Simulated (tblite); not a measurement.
**CH$_{5}$BGeO$_{4}$: geometry relaxation**

System: CH$_{5}$BGeO$_{4}$, multiplicity 3.
Method: GFN2-xTB geometry optimisation, gas phase (tblite 0.8.0).

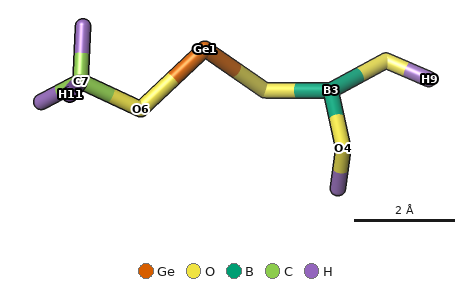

Figure 1. The input geometry (stick view, seen at a tilt; atoms are numbered from 1 in the order of the input). Sticks mark near contacts. Bond lengths as drawn: B–O 1.48 to 1.50 Å, C–H 1.11 to 1.12 Å, C–O 1.38 Å, Ge–O 1.80 to 1.81 Å and H–O 0.97 to 1.00 Å.

Input
```
{"job": {"kind": "relax", "xc": "GFN2-xTB", "basis": "xTB"}, "charge": 0, "multiplicity": 3}
Ge    -0.522680    -0.204184     0.712257
O      0.927556     0.826955     0.370334
B      2.118913    -0.049714     0.209856
O      2.364879    -0.547356    -1.178633
O      3.257084     0.258759     1.106645
O     -1.689130     0.162273    -0.604899
C     -2.999751    -0.142665    -0.278498
H      2.447805     0.288227    -1.724092
H      4.102265    -0.015279     0.723777
H     -3.616431     0.764746    -0.482323
H     -3.349348    -0.993839    -0.908398
H     -3.061062    -0.386794     0.802234
```

The first line tells a small driver script what to run in tblite; the rest is the geometry in Å.

Launched with:
```bash
OMP_NUM_THREADS=1 python <driver script> task.json out
```

What the program printed
```
step      E/eV     max force
  0    -655.97153    2.740
  1    -656.36291    2.006
  2    -656.72662    3.140
  3    -656.86697    1.175
  4    -656.91758    0.893
  5    -657.02789    0.773
  6    -657.05556    0.801
  7    -657.14214    0.967
  8    -657.21236    0.997
  9    -657.28222    0.767
 10    -657.33020    0.631
 11    -657.36571    1.166
 12    -657.39018    1.026
 13    -657.42223    0.831
 14    -657.44713    0.436
 15    -657.46551    0.407
 16    -657.48970    0.390
 17    -657.49847    0.269
 18    -657.50335    0.195
 19    -657.50817    0.229
 20    -657.51332    0.285
 21    -657.51789    0.265
 22    -657.52222    0.203
 23    -657.52681    0.218
 24    -657.53205    0.265
 25    -657.54160    0.372
 26    -657.55878    0.554
 27    -657.57515    0.499
 28    -657.59135    0.478
 29    -657.60615    0.500
 30    -657.62831    0.634
 31    -657.64629    0.433
 32    -657.68710    0.656
 33    -657.70246    0.496
 34    -657.72576    0.364
 35    -657.73086    0.303
 36    -657.73556    0.320
 37    -657.74136    0.207
 38    -657.74800    0.233
 39    -657.75273    0.194
 40    -657.75516    0.130
 41    -657.75685    0.107
 42    -657.75830    0.094
 43    -657.75952    0.105
 44    -657.76031    0.099
 45    -657.76110    0.078
 46    -657.76228    0.106
 47    -657.76383    0.123
 48    -657.76532    0.097
 49    -657.76645    0.083
 50    -657.76732    0.078
 51    -657.76814    0.071
 52    -657.76883    0.064
 53    -657.76925    0.061
 54    -657.76958    0.068
 55    -657.77014    0.087
 56    -657.77131    0.121
 57    -657.77367    0.160
 58    -657.77765    0.223
 59    -657.78380    0.284
 60    -657.79484    0.298
 61    -657.81251    0.378
 62    -657.82756    0.488
 63    -657.84508    0.371
 64    -657.84267    0.477
 65    -657.85844    0.464
 66    -657.85869    0.457
 67    -657.86483    0.195
 68    -657.86687    0.284
 69    -657.86968    0.168
 70    -657.87327    0.201
 71    -657.87516    0.130
 72    -657.87686    0.100
 73    -657.87903    0.134
 74    -657.88112    0.145
 75    -657.88298    0.101
 76    -657.88408    0.068
 77    -657.88482    0.079
 78    -657.88567    0.073
 79    -657.88699    0.091
 80    -657.88845    0.089
 81    -657.88976    0.072
 82    -657.89092    0.084
 83    -657.89233    0.107
 84    -657.89415    0.121
 85    -657.89612    0.105
 86    -657.89760    0.078
 87    -657.89843    0.106
 88    -657.89882    0.057
 89    -657.89912    0.051
 90    -657.89947    0.037
 91    -657.89979    0.041
 92    -657.90020    0.061
 93    -657.90072    0.075
 94    -657.90136    0.083
 95    -657.90214    0.097
 96    -657.90316    0.104
 97    -657.90449    0.097
 98    -657.90613    0.100
 99    -657.90768    0.107
100    -657.90877    0.106
101    -657.90966    0.104
102    -657.91086    0.117
103    -657.91310    0.177
104    -657.91498    0.135
105    -657.91692    0.107
106    -657.91856    0.135
107    -657.91914    0.103
108    -657.91986    0.061
109    -657.92014    0.034
110    -657.92037    0.038
111    -657.92052    0.028
112    -657.92059    0.018
113    -657.92062    0.009
114    -657.92063    0.008
```

Trajectory as extended XYZ (Å, eV, eV/Å), 18 of the 30 frames kept, from step=0 to step=114
```
12
Properties=species:S:1:pos:R:3:forces:R:3 step=0 energy=-655.97153
Ge   -0.5227   -0.2042    0.7123    1.8160  -0.1660   0.5330
O     0.9276    0.8270    0.3703    1.7140  -1.2310   0.1210
B     2.1189   -0.0497    0.2099    0.6920   1.6560  -0.6310
O     2.3649   -0.5474   -1.1786   -0.0980   2.2010   1.5260
O     3.2571    0.2588    1.1066   -1.9000  -0.9040  -1.7560
O    -1.6891    0.1623   -0.6049   -0.4610   0.0550  -0.3100
C    -2.9998   -0.1427   -0.2785   -0.7130   0.0450  -0.4960
H     2.4478    0.2882   -1.7241   -0.2810  -1.5960   0.7010
H     4.1023   -0.0153    0.7238   -0.4750  -0.0150   0.1740
H    -3.6164    0.7647   -0.4823    0.1900  -0.5790   0.1550
H    -3.3493   -0.9938   -0.9084    0.0320   0.4750   0.5090
H    -3.0611   -0.3868    0.8022   -0.5160   0.0590  -0.5260
12
Properties=species:S:1:pos:R:3:forces:R:3 step=8 energy=-657.21236
Ge   -0.3299   -0.3392    0.8281    0.2090   0.2830  -0.2820
O     1.0660    0.8319    0.4689    0.2320  -0.3080  -0.3800
B     2.2724    0.2677    0.1167   -0.5940  -0.2530   0.3720
O     2.5218   -0.3881   -1.0775    0.2070   0.9520  -0.2090
O     3.2020    0.2001    1.1048    0.2980  -0.0220  -0.4700
O    -1.7381    0.1549   -0.5548   -0.2070  -0.1720   0.1830
C    -3.0565   -0.1340   -0.3322    0.2030  -0.0540   0.2050
H     2.3087    0.1045   -1.8834   -0.2520  -0.4770   0.5220
H     4.0372   -0.1261    0.7574   -0.0300  -0.0820   0.2680
H    -3.6788    0.7506   -0.5030    0.0230   0.1080  -0.2210
H    -3.4122   -0.9959   -0.9041    0.0510   0.0510  -0.1930
H    -3.2125   -0.3653    0.7272   -0.1400  -0.0270   0.2050
12
Properties=species:S:1:pos:R:3:forces:R:3 step=12 energy=-657.39018
Ge   -0.2671   -0.3371    0.8003   -0.3790  -0.1290   0.0790
O     1.0793    0.8252    0.4336   -0.2800   0.0790   0.0110
B     2.2714    0.2722    0.1378    0.9120   0.2440  -0.4010
O     2.6638   -0.1579   -1.0888    0.6900  -0.3400   0.3920
O     3.2462    0.2099    1.0806   -0.1050  -0.1680   0.5110
O    -1.7611    0.1166   -0.4756    0.1890   0.0970  -0.0440
C    -3.0828   -0.1453   -0.3079   -0.2930   0.0120  -0.0900
H     2.1744   -0.0275   -1.8778   -0.7940   0.1870  -0.5170
H     4.0624   -0.2131    0.8064   -0.1330   0.1200  -0.1150
H    -3.6800    0.7583   -0.5633    0.2660  -0.1870   0.1060
H    -3.4190   -0.9799   -0.9478    0.0660   0.0820   0.2320
H    -3.3074   -0.3604    0.7508   -0.1390   0.0010  -0.1640
12
Properties=species:S:1:pos:R:3:forces:R:3 step=20 energy=-657.51332
Ge   -0.3150   -0.3354    0.8081    0.1380   0.0750   0.1280
O     1.1023    0.7679    0.3430   -0.2190  -0.1770   0.0480
B     2.3507    0.2928    0.1091    0.0130   0.0240  -0.0320
O     2.7419   -0.0896   -1.1393    0.0720  -0.0270  -0.0310
O     3.2400    0.1708    1.1229   -0.0620  -0.0340   0.0080
O    -1.7574    0.1176   -0.4563    0.0240  -0.0050  -0.0190
C    -3.0871   -0.1459   -0.3040   -0.0480   0.0120  -0.0200
H     2.0492   -0.0342   -1.7948   -0.0320   0.0520  -0.0880
H     4.0695   -0.1991    0.8240    0.1300   0.0300   0.0450
H    -3.6391    0.7652   -0.5760   -0.0590  -0.0250  -0.0360
H    -3.4086   -0.9896   -0.9266    0.0040   0.0210  -0.0040
H    -3.3664   -0.3593    0.7382    0.0390   0.0530   0.0020
12
Properties=species:S:1:pos:R:3:forces:R:3 step=28 energy=-657.59135
Ge   -0.3944   -0.2382    1.0501   -0.1880   0.1570  -0.0420
O     1.0630    0.4275    0.2381   -0.0340  -0.1780  -0.0420
B     2.3651    0.1766    0.0468    0.1480  -0.0660   0.0890
O     2.7833    0.0118   -1.2515    0.0730   0.1690   0.3630
O     3.2022    0.0743    1.1048   -0.2470   0.0710   0.1430
O    -1.7334    0.1031   -0.4508    0.0920   0.0780   0.2040
C    -3.0696   -0.1238   -0.3109    0.0130  -0.0090  -0.1150
H     2.0007    0.0731   -1.7912   -0.0170  -0.0130  -0.4770
H     4.1300   -0.0309    0.9277    0.2240  -0.0720  -0.2140
H    -3.6566    0.7408   -0.6516    0.1610   0.2240   0.1030
H    -3.3816   -0.9800   -0.9121   -0.0600  -0.3130   0.1360
H    -3.3285   -0.2732    0.7487   -0.1640  -0.0490  -0.1460
12
Properties=species:S:1:pos:R:3:forces:R:3 step=36 energy=-657.73556
Ge   -0.4805   -0.0511    1.1699    0.1030  -0.0010   0.0190
O     1.0157    0.0479    0.2035    0.0030   0.0110  -0.0850
B     2.3360    0.0975    0.0411    0.0450  -0.0860   0.0050
O     2.8052    0.1865   -1.2489    0.1310  -0.0730   0.0820
O     3.1910    0.0285    1.0926   -0.2540   0.0430   0.1900
O    -1.7153    0.0897   -0.3677   -0.0110  -0.0780   0.1200
C    -3.0634   -0.1165   -0.3071   -0.0120   0.0130   0.0130
H     2.1110    0.1177   -1.9026   -0.0210   0.0860  -0.0310
H     4.1223    0.0604    0.8990    0.1450   0.0230  -0.2090
H    -3.5701    0.7720   -0.7030   -0.1270  -0.0510  -0.0490
H    -3.3505   -1.0253   -0.8530    0.0080   0.0710  -0.0490
H    -3.4214   -0.2461    0.7245   -0.0080   0.0410  -0.0050
12
Properties=species:S:1:pos:R:3:forces:R:3 step=40 energy=-657.75516
Ge   -0.4628   -0.0273    1.1834    0.0000  -0.0030   0.0090
O     1.0086    0.0112    0.1734   -0.0050   0.0120   0.0100
B     2.3305    0.0724    0.0513   -0.0010  -0.0040  -0.0710
O     2.8281    0.1664   -1.2284    0.0430  -0.0480  -0.0310
O     3.1801    0.0379    1.1120    0.0530   0.0150  -0.1020
O    -1.7148    0.0728   -0.3418   -0.0590   0.0510   0.1040
C    -3.0675   -0.1102   -0.2996   -0.0280  -0.0420  -0.0310
H     2.1434    0.1512   -1.9000    0.0880   0.0340   0.0760
H     4.1000    0.0775    0.8447   -0.0690   0.0050   0.0600
H    -3.5854    0.7636   -0.7180    0.0420   0.0190   0.0400
H    -3.3411   -1.0135   -0.8566   -0.0580  -0.0620  -0.0100
H    -3.4391   -0.2408    0.7279   -0.0050   0.0230  -0.0530
12
Properties=species:S:1:pos:R:3:forces:R:3 step=48 energy=-657.76532
Ge   -0.4365   -0.0394    1.2055   -0.0300  -0.0110  -0.0760
O     1.0130    0.0244    0.1481    0.0130  -0.0030  -0.0410
B     2.3381    0.0678    0.0329   -0.0110   0.0240  -0.0120
O     2.8709    0.1374   -1.2329   -0.0760   0.0130  -0.0430
O     3.1719    0.0494    1.1057    0.0630  -0.0200  -0.0010
O    -1.7417    0.0890   -0.2927   -0.0330  -0.0460   0.0780
C    -3.0906   -0.1197   -0.2936    0.0020   0.0400  -0.0010
H     2.1992    0.1703   -1.9163    0.0900  -0.0170   0.0340
H     4.0962    0.0812    0.8542   -0.0580   0.0020   0.0460
H    -3.5856    0.7631   -0.7240   -0.0450  -0.0340   0.0240
H    -3.3571   -1.0231   -0.8619    0.0560   0.0380   0.0600
H    -3.4976   -0.2391    0.7232    0.0270   0.0130  -0.0700
12
Properties=species:S:1:pos:R:3:forces:R:3 step=56 energy=-657.77131
Ge   -0.4132   -0.0633    1.1921   -0.0220  -0.0140  -0.0380
O     1.0168    0.0328    0.0952    0.0190   0.0030  -0.0030
B     2.3458    0.0781    0.0146    0.0000  -0.0540  -0.0180
O     2.9071    0.1454   -1.2379   -0.0470   0.0240  -0.0450
O     3.1545    0.0394    1.1059    0.0500   0.0270   0.0430
O    -1.7623    0.1027   -0.2474   -0.0630   0.0580  -0.0210
C    -3.1093   -0.1180   -0.2807    0.0170   0.0060   0.0250
H     2.2506    0.1626   -1.9356    0.0730   0.0040   0.0090
H     4.0887    0.0822    0.8922   -0.1210  -0.0120   0.0060
H    -3.6110    0.7570   -0.7261    0.0610  -0.0760   0.0190
H    -3.3452   -1.0287   -0.8495   -0.0080   0.0460   0.0580
H    -3.5425   -0.2292    0.7255    0.0400  -0.0110  -0.0340
12
Properties=species:S:1:pos:R:3:forces:R:3 step=60 energy=-657.79484
Ge   -0.3414   -0.1467    1.0800   -0.1770  -0.0250  -0.0840
O     1.0087    0.0042   -0.1255    0.1160  -0.0440   0.0380
B     2.3407    0.0631   -0.0574    0.0110  -0.0320  -0.1310
O     3.0491    0.1884   -1.2320   -0.0750  -0.0660   0.1140
O     3.0050   -0.0167    1.1333   -0.0440   0.1510  -0.2530
O    -1.8287    0.2621   -0.1826   -0.0130   0.0050   0.1170
C    -3.1389   -0.1267   -0.2124    0.1610   0.1860   0.0180
H     2.4930    0.1562   -2.0127    0.0710   0.0720   0.0980
H     3.9471    0.1183    1.0212   -0.0220  -0.0820   0.0870
H    -3.6895    0.6959   -0.6983   -0.0230  -0.1090  -0.1490
H    -3.2815   -1.0711   -0.7609   -0.0750   0.1580   0.2290
H    -3.5834   -0.1660    0.7957    0.0680  -0.2140  -0.0850
12
Properties=species:S:1:pos:R:3:forces:R:3 step=68 energy=-657.86687
Ge   -0.2955   -0.2295    0.8083    0.0350   0.0300  -0.0050
O     1.0271   -0.0815   -0.5102    0.1850  -0.0180   0.0120
B     2.3328    0.0222   -0.2118   -0.0470   0.0090   0.0040
O     3.2938    0.1923   -1.1689   -0.0310  -0.0470   0.2050
O     2.7311   -0.0408    1.0941   -0.2440   0.0960  -0.1090
O    -1.9412    0.5008    0.0157   -0.0640  -0.0470   0.0310
C    -3.1737   -0.0932   -0.0703   -0.0260   0.0110  -0.0280
H     2.9787    0.1966   -2.0664   -0.1220   0.0330  -0.2040
H     3.6597    0.1571    1.2018    0.1090  -0.0780   0.0800
H    -3.7924    0.5635   -0.7032    0.0860   0.0270  -0.0100
H    -3.1554   -1.0823   -0.5419    0.0490  -0.0030   0.0290
H    -3.6849   -0.1441    0.9010    0.0690  -0.0130  -0.0030
12
Properties=species:S:1:pos:R:3:forces:R:3 step=76 energy=-657.88408
Ge   -0.2723   -0.2117    0.7832    0.0200   0.0170   0.0460
O     1.0352   -0.1063   -0.5602    0.0060   0.0640   0.0220
B     2.3267    0.0338   -0.2286   -0.0140  -0.0320  -0.0300
O     3.2945    0.1819   -1.1788    0.0000   0.0040   0.0160
O     2.6696    0.0136    1.0916   -0.0430  -0.0400  -0.0300
O    -1.9319    0.5117    0.0353    0.0390  -0.0260  -0.0080
C    -3.1561   -0.0968   -0.0598   -0.0090   0.0190  -0.0290
H     2.9617    0.2108   -2.0748   -0.0040  -0.0140  -0.0010
H     3.6090    0.1006    1.2608   -0.0480   0.0210  -0.0150
H    -3.7655    0.5536   -0.7056    0.0130   0.0230  -0.0110
H    -3.1251   -1.0884   -0.5257    0.0480   0.0040   0.0420
H    -3.6656   -0.1419    0.9107   -0.0080  -0.0400  -0.0010
12
Properties=species:S:1:pos:R:3:forces:R:3 step=80 energy=-657.88845
Ge   -0.2566   -0.1903    0.7905   -0.0250   0.0390   0.0210
O     1.0189   -0.1241   -0.5852   -0.0410   0.0470  -0.0390
B     2.3059    0.0151   -0.2458    0.0110   0.0200   0.0140
O     3.2915    0.1739   -1.1725    0.0020   0.0110  -0.0360
O     2.6178    0.0029    1.0825    0.0360  -0.0370   0.0240
O    -1.9068    0.5233    0.0141   -0.0740  -0.0350   0.0350
C    -3.1325   -0.0905   -0.0574    0.0370  -0.0490   0.0410
H     2.9744    0.2260   -2.0734    0.0100  -0.0350   0.0060
H     3.5512    0.1110    1.2751   -0.0610   0.0000  -0.0090
H    -3.7635    0.5423   -0.6998    0.0650   0.0230  -0.0030
H    -3.0904   -1.0904   -0.5013    0.0100  -0.0140  -0.0240
H    -3.6298   -0.1383    0.9214    0.0310   0.0300  -0.0290
12
Properties=species:S:1:pos:R:3:forces:R:3 step=88 energy=-657.89882
Ge   -0.2170   -0.1405    0.7902    0.0030   0.0190   0.0260
O     0.9958   -0.0298   -0.6624   -0.0240   0.0050  -0.0050
B     2.2783    0.0372   -0.2882    0.0010  -0.0100  -0.0030
O     3.3094    0.1482   -1.1694    0.0140   0.0170  -0.0050
O     2.5262   -0.0162    1.0555   -0.0270   0.0010   0.0290
O    -1.8984    0.5257    0.0986   -0.0280   0.0360  -0.0060
C    -3.1084   -0.1067   -0.0336    0.0120  -0.0060   0.0100
H     3.0385    0.1983   -2.0850   -0.0060  -0.0100   0.0050
H     3.4433    0.0750    1.3142    0.0450  -0.0260  -0.0240
H    -3.7000    0.5281   -0.7103   -0.0100  -0.0150  -0.0080
H    -3.0364   -1.1037   -0.4807    0.0150  -0.0030   0.0010
H    -3.6511   -0.1545    0.9194    0.0050  -0.0100  -0.0180
12
Properties=species:S:1:pos:R:3:forces:R:3 step=96 energy=-657.90316
Ge   -0.2128   -0.0802    0.8309   -0.0290   0.0220   0.0090
O     0.9694    0.0233   -0.6484    0.0210  -0.0010   0.0050
B     2.2565    0.0536   -0.2880    0.0300   0.0050   0.0340
O     3.2910    0.1402   -1.1670    0.0160  -0.0260  -0.0140
O     2.5210   -0.0118    1.0539    0.0100  -0.0330   0.0050
O    -1.9014    0.5507    0.1306   -0.0890  -0.0140  -0.0130
C    -3.0907   -0.1132   -0.0407   -0.0280  -0.0270   0.0210
H     3.0290    0.1737   -2.0849   -0.0250   0.0190  -0.0400
H     3.4513    0.0129    1.2839   -0.0210   0.0070   0.0050
H    -3.6816    0.5097   -0.7302    0.0180  -0.0240   0.0060
H    -2.9903   -1.1090   -0.4847    0.0870   0.0170  -0.0540
H    -3.6614   -0.1887    0.8930    0.0080   0.0550   0.0350
12
Properties=species:S:1:pos:R:3:forces:R:3 step=104 energy=-657.91498
Ge   -0.2327    0.0941    0.8853    0.0300   0.0070   0.0500
O     0.9285    0.1321   -0.6063    0.0870  -0.0320  -0.0910
B     2.2251    0.0511   -0.2843    0.0080   0.0740   0.0550
O     3.2446    0.0755   -1.1872   -0.1120  -0.0090  -0.0740
O     2.5080   -0.0458    1.0517    0.0310  -0.0510   0.0100
O    -1.9369    0.6458    0.1765    0.0240   0.1050  -0.0330
C    -3.0438   -0.1305   -0.0497   -0.0530  -0.0180  -0.0360
H     2.9581    0.1679   -2.0962    0.0250  -0.0110   0.0570
H     3.4408   -0.0984    1.2656   -0.0160   0.0070   0.0080
H    -3.6632    0.4218   -0.7747    0.0350   0.0090   0.0330
H    -2.8087   -1.1031   -0.4955   -0.0160  -0.0140   0.0430
H    -3.6397   -0.2493    0.8630   -0.0430  -0.0680  -0.0210
12
Properties=species:S:1:pos:R:3:forces:R:3 step=108 energy=-657.91986
Ge   -0.2385    0.2033    0.9175    0.0360   0.0040  -0.0240
O     0.9154    0.1907   -0.5924    0.0190  -0.0030   0.0410
B     2.2090    0.0588   -0.2767   -0.0120  -0.0190  -0.0110
O     3.2071    0.0418   -1.2027    0.0020   0.0180   0.0050
O     2.5042   -0.0735    1.0536    0.0080   0.0090  -0.0200
O    -1.9613    0.7034    0.2029   -0.0490  -0.0360   0.0000
C    -3.0165   -0.1404   -0.0561    0.0350   0.0160   0.0010
H     2.9076    0.1612   -2.1032   -0.0030  -0.0130   0.0180
H     3.4361   -0.1625    1.2597   -0.0320   0.0010  -0.0140
H    -3.6365    0.3815   -0.8012    0.0040  -0.0250   0.0190
H    -2.7107   -1.1008   -0.4886   -0.0110   0.0510   0.0140
H    -3.6358   -0.3024    0.8354    0.0030  -0.0030  -0.0310
12
Properties=species:S:1:pos:R:3:forces:R:3 step=114 energy=-657.92063
Ge   -0.2325    0.2361    0.9175   -0.0020  -0.0010   0.0010
O     0.9113    0.2121   -0.5996   -0.0020  -0.0010  -0.0020
B     2.2015    0.0604   -0.2826    0.0000  -0.0010   0.0020
O     3.2053    0.0346   -1.2013    0.0030   0.0010   0.0010
O     2.4880   -0.0784    1.0486    0.0020   0.0020   0.0030
O    -1.9745    0.7207    0.2242   -0.0010   0.0010   0.0020
C    -3.0072   -0.1422   -0.0517    0.0030   0.0010   0.0060
H     2.9115    0.1538   -2.1032   -0.0020  -0.0040  -0.0070
H     3.4167   -0.1855    1.2578   -0.0030   0.0020   0.0020
H    -3.6263    0.3624   -0.8084   -0.0010   0.0050  -0.0020
H    -2.6749   -1.0938   -0.4804    0.0010   0.0000  -0.0050
H    -3.6388   -0.3190    0.8273    0.0020  -0.0040  -0.0010
```

Summary

| quantity | value |
| --- | --- |
| outcome | converged |
| total energy | −657.9206 eV |
| hardware | 1 CPU thread, shared host |
| wall time | 3.3 s |
| peak memory | 0.17 GiB |

Hardware used: one thread of Arm Neoverse V1. The machine was shared with other jobs.
